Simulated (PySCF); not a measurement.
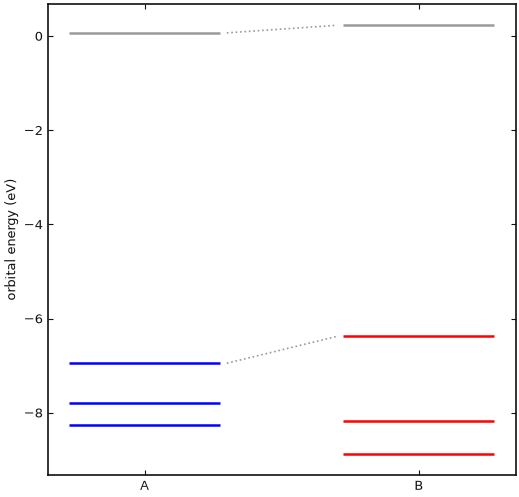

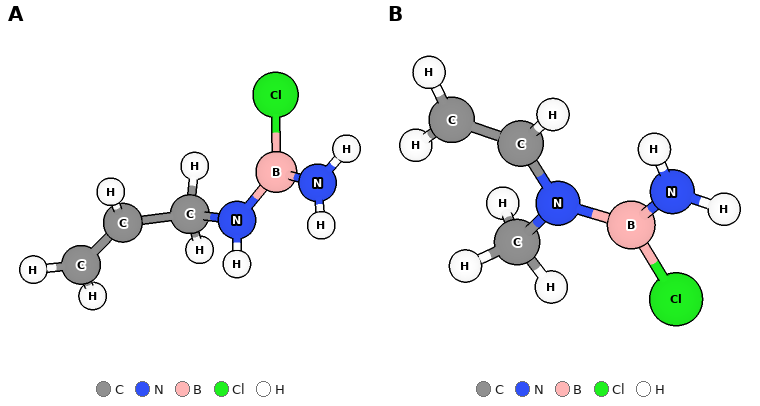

Related molecules: A is C₃H₈BClN₂, SMILES C=CCNB(N)Cl; B is C₃H₈BClN₂, SMILES C=CN(C)B(N)Cl. Frontier orbital energies, PBE0/def2-SVPD with PySCF, at a GFN2-xTB geometry (no frequency check); drawn are at most three filled levels and, in grey, the LUMO with any level within 0.03 eV of it; dotted lines join the HOMOs and the LUMOs.

Question: What does the change do to the frontier levels?

Answer: From A to B the HOMO rises by 0.57 eV and the LUMO rises by 0.16 eV, so the separation goes from 7.02 to 6.61 eV.

Limits of at least one run: empty levels above zero depend strongly on the basis; one conformer of a flexible molecule; the tight-binding geometry is rougher than a DFT one and adds to the error.

Time and hardware: two timed runs behind this (TDDFT PBE0/def2-SVPD; inputs of 15 atoms) took 64 s of wall time each, on one thread of Arm Neoverse N1. The hosts were shared, so the times are rough.
